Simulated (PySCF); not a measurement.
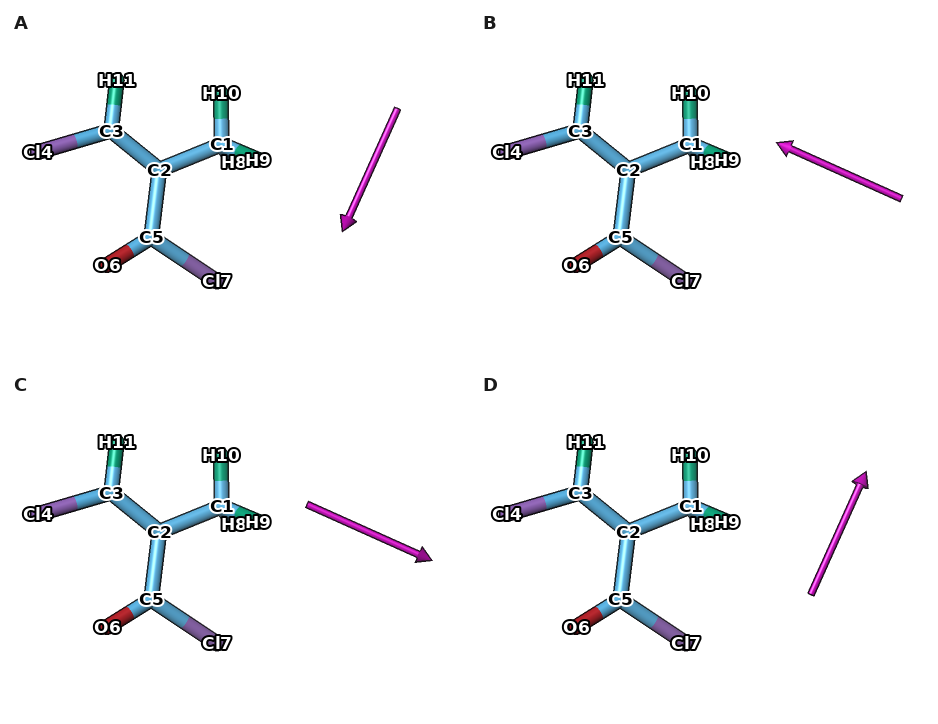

The same molecule four times, each with an arrow. The computed structure is the end point of a GFN2-xTB optimisation. No frequency run is at hand to confirm it as a minimum. Level of theory: CAM-B3LYP/def2-SVPD, gas phase (PySCF 2.14.0).

Which arrow points along the dipole moment, from the negative to the positive end?

D. The dipole moment is 3.70 D; it points from the side of O6 to the side of H10 (the outermost atoms at the two ends).

Cost: the TDDFT CAM-B3LYP/def2-SVPD run behind this (11 atoms in its input) took 2.2 min of wall time on one thread (processor not recorded).
